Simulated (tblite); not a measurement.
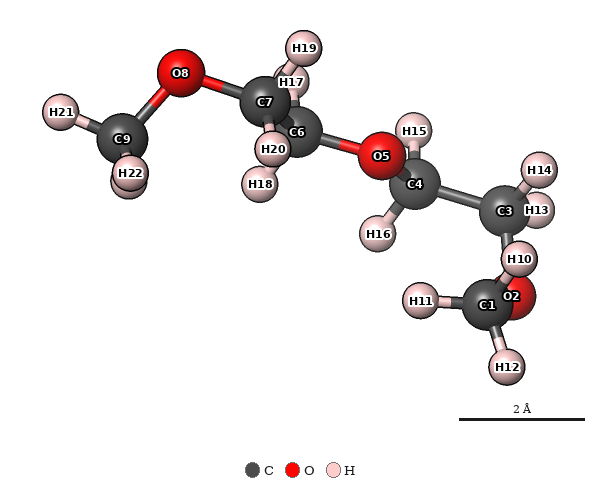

Figure 1. The starting structure (ball-and-stick view, seen at a tilt; atoms are numbered from 1 in the order of the input). Bond lengths as drawn: C–C 1.52 to 1.53 Å, C–H 1.08 to 1.11 Å and C–O 1.42 to 1.45 Å.

# Run report: C6H14O3, geometry relaxation (part 1 of 2)

System: C6H14O3, SMILES COCCOCCOC.
Method: GFN2-xTB geometry optimisation, gas phase (tblite 0.8.0).

## Input file
```
{"job": {"xc": "GFN2-xTB", "basis": "xTB", "kind": "relax"}, "charge": 0, "multiplicity": 1}
C     -2.607000     1.421500    -0.705200
O     -3.268000     0.165500    -0.641300
C     -2.814000    -0.641700     0.476300
C     -1.406700    -1.177800     0.279000
O     -0.448200    -0.194100     0.678800
C      0.885600    -0.653500     0.474100
C      1.868200     0.431200     0.931400
O      3.233500     0.018300     0.808800
C      3.740500     0.184800    -0.510200
H     -2.650700     1.939600     0.264200
H     -1.586900     1.308200    -1.048400
H     -3.150300     2.031600    -1.438600
H     -3.523500    -1.481200     0.534000
H     -2.914600    -0.066600     1.400100
H     -1.272700    -2.051400     0.934900
H     -1.243600    -1.466600    -0.745900
H      1.062200    -1.568500     1.053400
H      1.044500    -0.891100    -0.582200
H      1.689900     0.639800     2.002500
H      1.696300     1.375400     0.414100
H      4.781300    -0.114000    -0.511500
H      3.681900     1.242800    -0.805700
H      3.197500    -0.425300    -1.215000
```

The first line tells a small driver script what to run in tblite; the rest is the geometry in Å.

Machine: 1 CPU thread, shared host.

Run as:
```bash
OMP_NUM_THREADS=1 python <driver script> task.json out
```

## Output
```
step      E/eV     max force
  0    -874.86097    1.448
  1    -874.93874    0.385
  2    -874.95003    0.245
  3    -874.96081    0.307
  4    -874.97066    0.306
  5    -874.97517    0.138
  6    -874.97696    0.083
  7    -874.97803    0.096
  8    -874.97894    0.071
  9    -874.97962    0.061
 10    -874.98016    0.046
 11    -874.98072    0.065
 12    -874.98138    0.072
 13    -874.98206    0.063
 14    -874.98263    0.057
 15    -874.98307    0.042
 16    -874.98348    0.053
 17    -874.98389    0.042
 18    -874.98427    0.045
 19    -874.98464    0.049
 20    -874.98506    0.046
 21    -874.98562    0.052
 22    -874.98630    0.055
 23    -874.98692    0.049
 24    -874.98738    0.038
 25    -874.98738    0.038
 26    -874.98758    0.035
 27    -874.98818    0.046
 28    -874.98830    0.038
 29    -874.98854    0.029
 30    -874.98867    0.026
 31    -874.98884    0.034
 32    -874.98897    0.026
 33    -874.98911    0.028
 34    -874.98925    0.034
 35    -874.98941    0.028
 36    -874.98955    0.026
 37    -874.98967    0.024
 38    -874.98980    0.032
 39    -874.98995    0.038
 40    -874.99011    0.033
 41    -874.99028    0.033
 42    -874.99045    0.035
 43    -874.99066    0.037
 44    -874.99090    0.044
 45    -874.99114    0.038
 46    -874.99133    0.040
 47    -874.99151    0.033
 48    -874.99173    0.036
 49    -874.99200    0.035
 50    -874.99227    0.036
 51    -874.99248    0.030
 52    -874.99263    0.023
 53    -874.99275    0.024
 54    -874.99288    0.026
 55    -874.99299    0.030
 56    -874.99307    0.027
 57    -874.99314    0.025
 58    -874.99321    0.026
 59    -874.99327    0.024
 60    -874.99333    0.015
 61    -874.99338    0.017
 62    -874.99344    0.019
 63    -874.99350    0.017
 64    -874.99354    0.015
 65    -874.99358    0.016
 66    -874.99361    0.013
 67    -874.99364    0.014
 68    -874.99367    0.013
 69    -874.99371    0.014
 70    -874.99376    0.016
 71    -874.99382    0.020
 72    -874.99391    0.024
 73    -874.99402    0.020
 74    -874.99412    0.019
 75    -874.99420    0.021
 76    -874.99428    0.021
 77    -874.99434    0.018
 78    -874.99440    0.017
 79    -874.99443    0.012
 80    -874.99446    0.011
 81    -874.99448    0.011
 82    -874.99451    0.014
 83    -874.99454    0.018
 84    -874.99458    0.020
 85    -874.99463    0.014
 86    -874.99466    0.013
 87    -874.99469    0.014
 88    -874.99473    0.021
 89    -874.99479    0.024
 90    -874.99485    0.020
 91    -874.99491    0.016
 92    -874.99495    0.016
 93    -874.99500    0.020
 94    -874.99506    0.022
 95    -874.99512    0.015
 96    -874.99515    0.010
 97    -874.99517    0.012
 98    -874.99519    0.011
 99    -874.99521    0.011
100    -874.99523    0.009
101    -874.99524    0.009
102    -874.99525    0.008
103    -874.99527    0.009
104    -874.99529    0.010
105    -874.99530    0.011
106    -874.99532    0.010
107    -874.99533    0.011
108    -874.99535    0.010
109    -874.99536    0.009
110    -874.99538    0.010
111    -874.99539    0.011
112    -874.99542    0.011
113    -874.99545    0.014
114    -874.99549    0.017
115    -874.99554    0.018
116    -874.99560    0.019
117    -874.99569    0.027
118    -874.99579    0.025
119    -874.99590    0.020
120    -874.99598    0.023
121    -874.99605    0.019
122    -874.99610    0.018
123    -874.99613    0.012
124    -874.99615    0.011
125    -874.99617    0.008
126    -874.99618    0.010
127    -874.99620    0.012
128    -874.99623    0.013
129    -874.99626    0.016
130    -874.99630    0.014
131    -874.99634    0.015
132    -874.99637    0.011
133    -874.99640    0.012
134    -874.99642    0.011
135    -874.99646    0.016
136    -874.99649    0.017
137    -874.99652    0.013
138    -874.99655    0.012
139    -874.99659    0.017
140    -874.99665    0.020
141    -874.99670    0.017
142    -874.99674    0.012
143    -874.99678    0.016
144    -874.99685    0.022
145    -874.99692    0.034
146    -874.99702    0.029
147    -874.99711    0.017
148    -874.99717    0.015
149    -874.99721    0.017
150    -874.99727    0.014
151    -874.99730    0.010
152    -874.99732    0.010
153    -874.99734    0.010
154    -874.99735    0.008
155    -874.99736    0.007
156    -874.99738    0.009
157    -874.99739    0.010
158    -874.99741    0.011
159    -874.99743    0.011
160    -874.99747    0.011
161    -874.99750    0.013
162    -874.99754    0.016
163    -874.99756    0.013
164    -874.99757    0.007
165    -874.99758    0.005
166    -874.99759    0.004
167    -874.99759    0.006
168    -874.99760    0.005
169    -874.99760    0.004
170    -874.99761    0.004
171    -874.99761    0.004
```

## Trajectory as extended XYZ (Å, eV, eV/Å), 12 frames, from step=0 to step=171
```
23
Properties=species:S:1:pos:R:3:forces:R:3 step=0 energy=-874.86097
C    -2.6070    1.4215   -0.7052   -0.7180  -0.0100  -0.1230
O    -3.2680    0.1655   -0.6413    0.4990  -0.2410   1.0160
C    -2.8140   -0.6417    0.4763   -0.8770   0.4340  -1.0670
C    -1.4067   -1.1778    0.2790    0.3910   0.4520   1.1590
O    -0.4482   -0.1941    0.6788    0.2970  -0.4050  -0.3580
C     0.8856   -0.6535    0.4741   -0.3520   0.3250   0.1830
C     1.8682    0.4312    0.9314    0.4510  -0.1890   0.6380
O     3.2335    0.0183    0.8088   -0.5520   0.3140  -0.3570
C     3.7405    0.1848   -0.5102   -0.1000   0.3920   0.5830
H    -2.6507    1.9396    0.2642    0.1700  -0.1590  -0.1440
H    -1.5869    1.3082   -1.0484    0.3480   0.0140   0.1220
H    -3.1503    2.0316   -1.4386    0.0120  -0.2340   0.1070
H    -3.5235   -1.4812    0.5340    0.1690   0.1690  -0.1940
H    -2.9146   -0.0666    1.4001    0.2710   0.0940   0.0490
H    -1.2727   -2.0514    0.9349   -0.0260  -0.1360  -0.1060
H    -1.2436   -1.4666   -0.7459    0.0150  -0.1380  -0.5810
H     1.0622   -1.5685    1.0534    0.0190  -0.0400   0.0670
H     1.0445   -0.8911   -0.5822   -0.0370   0.0040  -0.1900
H     1.6899    0.6398    2.0025    0.1770  -0.2400  -0.2820
H     1.6963    1.3754    0.4141   -0.0410   0.0300  -0.3190
H     4.7813   -0.1140   -0.5115    0.1350  -0.1050   0.1860
H     3.6819    1.2428   -0.8057   -0.0410  -0.1230  -0.0360
H     3.1975   -0.4253   -1.2150   -0.2140  -0.2060  -0.3560
23
Properties=species:S:1:pos:R:3:forces:R:3 step=15 energy=-874.98307
C    -2.6144    1.4230   -0.7038   -0.0100   0.0140  -0.0060
O    -3.2579    0.1739   -0.6002    0.0330  -0.0030   0.0230
C    -2.8081   -0.6202    0.4656   -0.0280   0.0260   0.0180
C    -1.3907   -1.1727    0.2924   -0.0180  -0.0030  -0.0090
O    -0.4359   -0.2025    0.6631   -0.0070  -0.0210   0.0190
C     0.8809   -0.6578    0.4751   -0.0010   0.0090  -0.0100
C     1.8539    0.4307    0.9399    0.0250   0.0020  -0.0030
O     3.1991    0.0461    0.7948    0.0170   0.0290   0.0160
C     3.7233    0.1931   -0.5031   -0.0040   0.0080   0.0120
H    -2.6398    1.9585    0.2518    0.0020  -0.0070   0.0050
H    -1.5718    1.3214   -1.0188   -0.0060  -0.0130   0.0250
H    -3.1681    1.9870   -1.4513   -0.0070   0.0160  -0.0380
H    -3.5083   -1.4573    0.5112   -0.0080  -0.0090   0.0020
H    -2.8485   -0.0597    1.4099    0.0120   0.0250   0.0140
H    -1.2753   -2.0650    0.9271    0.0100  -0.0150  -0.0250
H    -1.2423   -1.4688   -0.7564   -0.0090  -0.0270  -0.0200
H     1.0600   -1.5796    1.0504   -0.0010   0.0200  -0.0020
H     1.0457   -0.8861   -0.5899    0.0140  -0.0150  -0.0130
H     1.7059    0.6129    2.0074   -0.0200  -0.0210  -0.0150
H     1.6442    1.3614    0.3948    0.0090  -0.0150  -0.0030
H     4.7639   -0.1193   -0.4430    0.0040   0.0070  -0.0080
H     3.6750    1.2385   -0.8308   -0.0070   0.0090  -0.0060
H     3.2043   -0.4304   -1.2387   -0.0010  -0.0150   0.0200
23
Properties=species:S:1:pos:R:3:forces:R:3 step=31 energy=-874.98884
C    -2.6146    1.4299   -0.7008   -0.0020   0.0030   0.0070
O    -3.2591    0.1821   -0.5827    0.0230   0.0050   0.0240
C    -2.7995   -0.6103    0.4809   -0.0090   0.0150   0.0050
C    -1.3935   -1.1850    0.2770   -0.0130   0.0010  -0.0010
O    -0.4281   -0.2258    0.6489   -0.0020  -0.0050   0.0060
C     0.8907   -0.6750    0.4602    0.0040   0.0030   0.0020
C     1.8436    0.4284    0.9353    0.0180   0.0060  -0.0050
O     3.1993    0.0792    0.8086    0.0050  -0.0100   0.0050
C     3.7221    0.2002   -0.4927    0.0000   0.0050   0.0080
H    -2.6625    1.9876    0.2415   -0.0150  -0.0060   0.0030
H    -1.5635    1.3228   -0.9841   -0.0130  -0.0170   0.0040
H    -3.1508    1.9748   -1.4757    0.0100   0.0000  -0.0100
H    -3.5132   -1.4348    0.5505    0.0060   0.0060   0.0010
H    -2.8043   -0.0408    1.4216   -0.0020   0.0100  -0.0130
H    -1.2784   -2.0869    0.8976    0.0080  -0.0090  -0.0130
H    -1.2652   -1.4704   -0.7778   -0.0020  -0.0050  -0.0050
H     1.0775   -1.5939    1.0365   -0.0100  -0.0020   0.0100
H     1.0605   -0.9044   -0.6039    0.0030   0.0120  -0.0070
H     1.6768    0.6042    2.0009   -0.0110  -0.0120  -0.0150
H     1.6204    1.3555    0.3895    0.0030  -0.0040  -0.0100
H     4.7682   -0.0915   -0.4260    0.0060   0.0050   0.0020
H     3.6553    1.2350   -0.8494   -0.0160   0.0080  -0.0060
H     3.2135   -0.4539   -1.2084    0.0090  -0.0090   0.0080
23
Properties=species:S:1:pos:R:3:forces:R:3 step=46 energy=-874.99133
C    -2.6184    1.4274   -0.6940   -0.0050  -0.0060   0.0000
O    -3.2676    0.1825   -0.5729   -0.0100   0.0010   0.0120
C    -2.8002   -0.6042    0.4911    0.0020   0.0140   0.0080
C    -1.3985   -1.1829    0.2667    0.0060   0.0050   0.0060
O    -0.4286   -0.2303    0.6465    0.0110   0.0000   0.0000
C     0.8896   -0.6800    0.4505    0.0030  -0.0050  -0.0050
C     1.8459    0.4216    0.9266   -0.0220  -0.0030   0.0020
O     3.2022    0.0696    0.8151   -0.0210   0.0330  -0.0070
C     3.7301    0.2007   -0.4829   -0.0030  -0.0110  -0.0030
H    -2.6953    1.9995    0.2379   -0.0060   0.0060  -0.0050
H    -1.5599    1.3088   -0.9409    0.0000   0.0110  -0.0020
H    -3.1267    1.9609   -1.4951    0.0020  -0.0060  -0.0030
H    -3.5183   -1.4224    0.5841    0.0150   0.0030  -0.0210
H    -2.7857   -0.0231    1.4236    0.0010   0.0040   0.0170
H    -1.2759   -2.0953    0.8695   -0.0090  -0.0130  -0.0020
H    -1.2808   -1.4500   -0.7944    0.0010  -0.0050   0.0020
H     1.0750   -1.6007    1.0246    0.0050   0.0040   0.0020
H     1.0526   -0.9068   -0.6151    0.0170   0.0130  -0.0060
H     1.6634    0.6045    1.9880    0.0080  -0.0090   0.0070
H     1.6341    1.3467    0.3721   -0.0120  -0.0150   0.0020
H     4.7895   -0.0360   -0.4093    0.0020   0.0000   0.0160
H     3.6112    1.2261   -0.8552   -0.0020  -0.0160   0.0040
H     3.2574   -0.4896   -1.1889    0.0140  -0.0050  -0.0220
23
Properties=species:S:1:pos:R:3:forces:R:3 step=62 energy=-874.99344
C    -2.6282    1.4342   -0.6876   -0.0020   0.0000  -0.0030
O    -3.2785    0.1915   -0.5509   -0.0030  -0.0030  -0.0070
C    -2.7972   -0.5966    0.5061    0.0010   0.0030  -0.0010
C    -1.4022   -1.1831    0.2585    0.0140   0.0040   0.0040
O    -0.4233   -0.2421    0.6423    0.0140   0.0120  -0.0030
C     0.8941   -0.6903    0.4367    0.0090   0.0110  -0.0030
C     1.8402    0.4162    0.9213   -0.0020   0.0010  -0.0010
O     3.2011    0.0833    0.8181   -0.0090   0.0000  -0.0040
C     3.7409    0.1975   -0.4768   -0.0010   0.0000   0.0030
H    -2.7364    2.0357    0.2225   -0.0020  -0.0070   0.0070
H    -1.5627    1.3125   -0.8989    0.0060   0.0050   0.0040
H    -3.1120    1.9411   -1.5203   -0.0100   0.0010  -0.0030
H    -3.5163   -1.4127    0.6056   -0.0010  -0.0010  -0.0050
H    -2.7678   -0.0179    1.4398    0.0080   0.0010   0.0050
H    -1.2796   -2.1052    0.8461   -0.0090  -0.0120   0.0040
H    -1.2972   -1.4358   -0.8074   -0.0020  -0.0040  -0.0020
H     1.0845   -1.6153    1.0028   -0.0010   0.0120  -0.0110
H     1.0592   -0.9026   -0.6317   -0.0050  -0.0030   0.0040
H     1.6517    0.5932    1.9829    0.0040  -0.0060  -0.0020
H     1.6180    1.3402    0.3686    0.0010  -0.0050   0.0010
H     4.8098    0.0188   -0.3755   -0.0030  -0.0030  -0.0010
H     3.5778    1.2027   -0.8844   -0.0040  -0.0070  -0.0010
H     3.3194   -0.5385   -1.1701   -0.0010   0.0000   0.0140
```

Cost: the GFN2-xTB geometry optimisation behind this (23 atoms in its input) took 1.2 s of wall time on one thread of Arm Neoverse V1. The machine was shared with other jobs, which can slow a run.
